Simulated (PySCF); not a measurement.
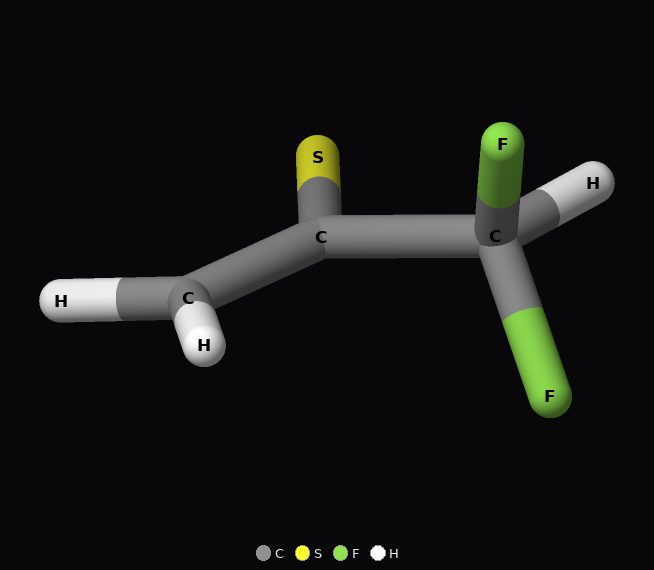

Charge −1, singlet. The geometry was computed by an optimisation with GFN2-xTB. No frequency run is at hand to confirm it as a minimum. Level of theory: PBE0/def2-SVPD, gas phase (PySCF 2.14.0).

Give the HOMO energy (Kohn–Sham orbital) at this level.

Answer. −0.68 eV.

Give the mean static polarisability at this level.

Answer. 78.5 bohr³.

The TDDFT PBE0/def2-SVPD run behind this (9 atoms in its input) took 34 s of wall time on one thread (processor not recorded).
